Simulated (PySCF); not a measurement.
```xyz
28
charge 0, multiplicity 1
C    -2.4084    0.3026   -1.5156
C    -2.1176    0.3331   -0.0184
C    -3.0434   -0.6137    0.7374
C    -0.6561    0.0103    0.2987
C     0.3549    1.0142   -0.2428
C     1.7865    0.5917    0.0853
C     2.8168    1.5413   -0.5038
C     1.9913   -0.8496   -0.3770
C     0.8926   -1.7507    0.1611
O    -0.3819   -1.2852   -0.1899
H    -2.1507   -0.6827   -1.9317
H    -1.8369    1.0637   -2.0672
H    -3.4761    0.4883   -1.7081
H    -2.2896    1.3595    0.3538
H    -2.8664   -0.5663    1.8235
H    -4.1006   -0.3669    0.5559
H    -2.8707   -1.6513    0.4147
H    -0.5500   -0.0041    1.4071
H     0.2447    1.0865   -1.3384
H     0.1414    2.0139    0.1713
H     1.8929    0.6044    1.1877
H     2.7460    1.5626   -1.6038
H     3.8418    1.2353   -0.2418
H     2.6680    2.5702   -0.1406
H     1.9723   -0.8831   -1.4809
H     2.9775   -1.2270   -0.0586
H     0.9782   -1.8229    1.2667
H     0.9792   -2.7704   -0.2434
```

What structure does this define?

The molecule is C9H18O. Its SMILES string is `CC(C)[C@@H]1C[C@H](C)CCO1`. Independent rings (smallest set): 1 of 6 members. Among its groups: ether. This geometry has C1 symmetry. Coordination: 9 C tetrahedral; 1 O bent.

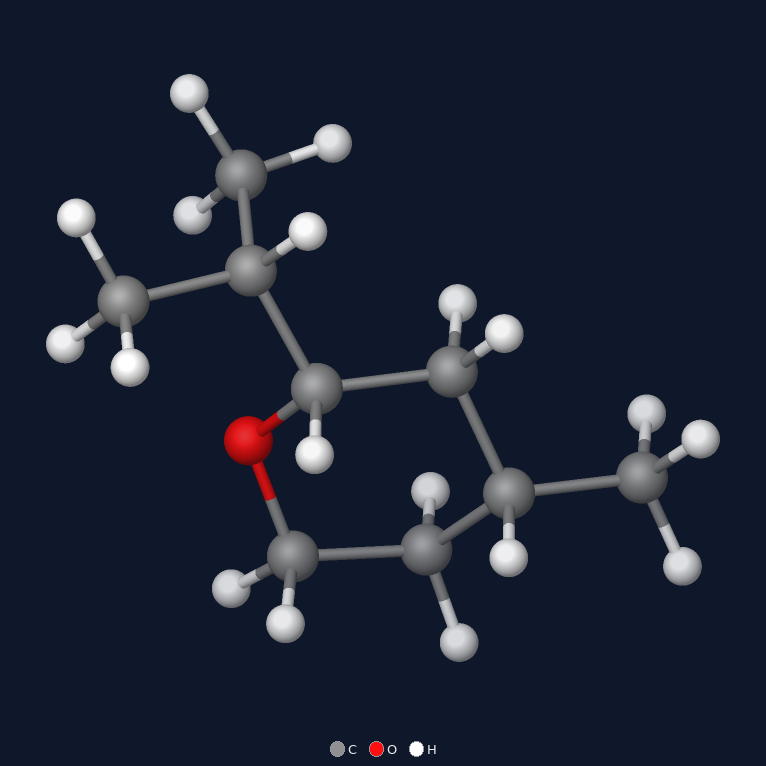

(Drawn from a calculation with PySCF.)

Cost: the PBE0/pcSseg-1 NMR shielding run behind this (28 atoms in its input) took 3.2 min (wall time) on one thread (processor not recorded).
